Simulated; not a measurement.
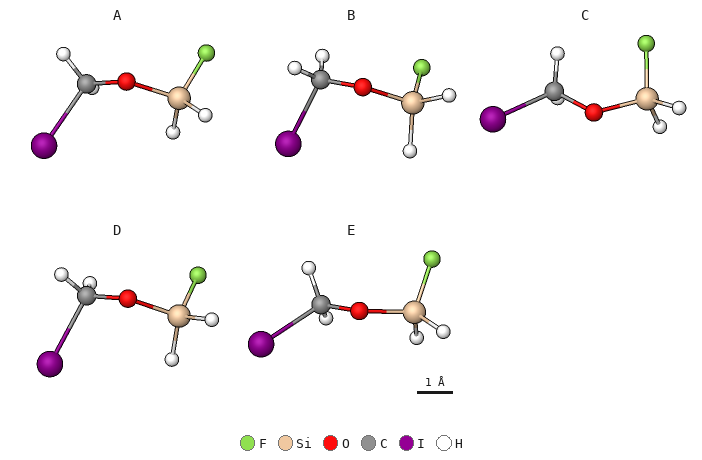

5 geometries from one relaxation of CH$_{4}$FIOSi (coarse preliminary run), in shuffled order. A ball-and-stick model, seen at a tilt.

The start comes from a force field.

The calculation used an electronic-structure code, RKS PBE-D4/def2-SVP. Set-up: force threshold 0.03 eV/Å; at most 200 steps.

Order the frames from highest to lowest energy.

C, E, A, D, B. They are steps 0, 7, 12, 20, 31, at +0.440 eV, +0.133 eV, +0.062 eV, +0.036 eV relative to the last. The energy falls by 0.440 eV in 30 accepted moves (31 points after the start). Largest force component: 2.7 eV/Å at the start, 0.0098 eV/Å at the end. The line search rejected the trial step at point 22 of the run, counted from 0. The forces were under the threshold at step 27 (counted from 0), but the run went on from there. The largest move after the best rigid fit is that of the I atom, 1.69 Å. Largest moves by element: I 1.69 Å, H 1.31 Å, F 1.24 Å, O 0.78 Å, C 0.44 Å, Si 0.13 Å. Among the contacts that change: C–I 2.062 → 2.245 Å, C–O 1.434 → 1.372 Å, O–Si 1.638 → 1.687 Å, C–H 1.123 → 1.108 Å. Bond angles that change, for instance: I–C–H 113.7° → 103.1°, O–C–H 106.8° → 114.0°, I–C–H 109.7° → 102.7°. Among other motions, groups turn about C–O by about 110°. The run took 38 s on 4 threads of Intel Xeon @ 2.80GHz, on a shared host.
